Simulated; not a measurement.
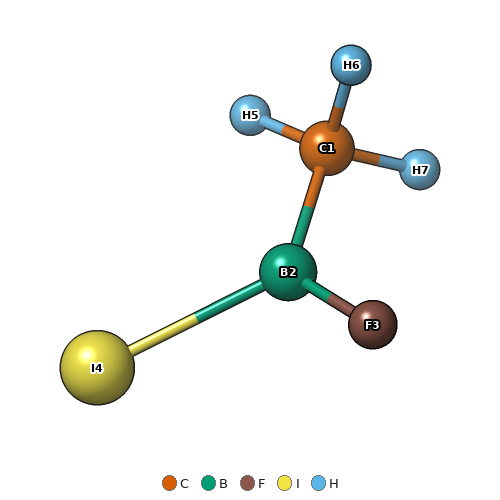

The system is CH₃BFI (SMILES CB(F)I) with the probe H; the picture shows it without the atoms that are moved over the map. 
- The probe is moved over a plane parallel to the molecule's main plane, 3.41 Å above it.
- Coordinates scanned: (1) x of the probe's H atom; (2) y of the probe's H atom.
- Nothing is relaxed (molecule and probe rigid).
- The scan uses an 11 × 11 grid.
- Points are written as (first, second).
- All energies are given in meV relative to the lowest grid point.
- These are results of UKS PBE-D4/def2-SVP, not measurements.

Range: x of the probe's H atom from −3.35 to 3.35 Å; y of the probe's H atom from −3.35 to 3.35 Å.

Q: Predict the map.

A: The lowest grid point is at (0.00 Å, −0.67 Å) [nearest 1 H at 3.14 Å]. It is the only kind of minimum in the scanned range. The highest grid point, (−3.35 Å, 3.35 Å), lies 22.6 meV above the lowest. Fitted over the points near the minimum, the curvatures are about 0.005 and 0.016 eV/Å² along the soft and the stiff direction.

```csv
"y of the probe's H atom ↓, x of the probe's H atom →",−3.35,−2.68,−2.01,−1.34,−0.67,0.00,0.67,1.34,2.01,2.68,3.35
3.35,22.6,21.6,20.4,19.1,18.3,17.9,18.2,18.6,19.3,20.1,21.0
2.68,21.4,19.6,17.4,15.5,14.4,13.9,14.2,14.9,15.8,17.1,18.5
2.01,19.4,16.9,14.0,12.0,10.7,10.0,9.9,10.8,12.0,13.7,15.6
1.34,16.8,13.6,10.5,8.5,7.2,6.4,6.4,7.8,9.6,11.1,13.0
0.67,14.2,10.9,8.1,6.0,3.9,2.8,4.1,7.1,9.3,10.3,11.5
0.00,12.3,9.8,8.7,6.5,2.5,0.3,2.8,7.5,10.3,10.7,10.9
−0.67,11.6,10.3,10.7,9.4,3.9,0.0,2.3,7.3,10.2,10.6,10.9
−1.34,12.1,11.1,11.9,11.1,6.1,2.0,3.2,6.7,9.3,10.4,11.5
−2.01,13.6,12.0,11.9,11.1,8.2,5.8,6.1,8.1,10.0,11.5,13.3
−2.68,16.0,13.9,12.9,12.0,11.0,10.2,10.5,11.6,12.8,14.2,16.0
−3.35,18.8,17.0,15.7,15.1,14.7,14.7,15.1,15.8,16.6,17.6,18.9
```

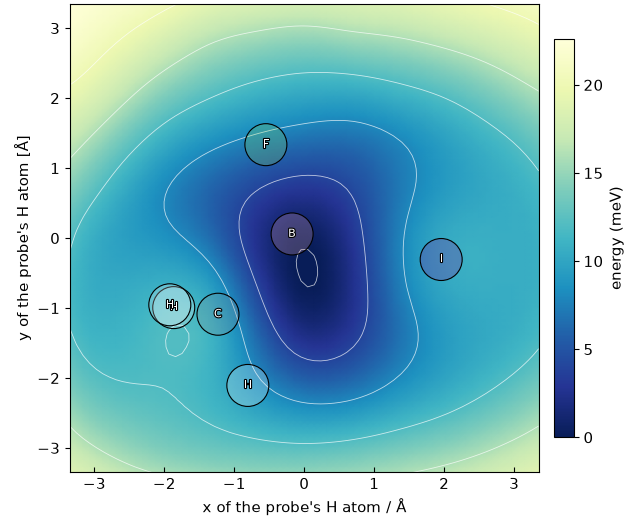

Drawn: a smooth colour map with a few white contour lines, labelled circles for the molecule's atoms, projected on the plane. Between grid points the surface is interpolated.

Each point was launched as `dft run input.yaml --threads 1 --pin off --max-ram 2560MiB --backend cpu --events-out ev --progress --plain --runs-dir out`. The whole map (121 points run) took 11 min on 1 thread of Arm Neoverse V2 (shared host).
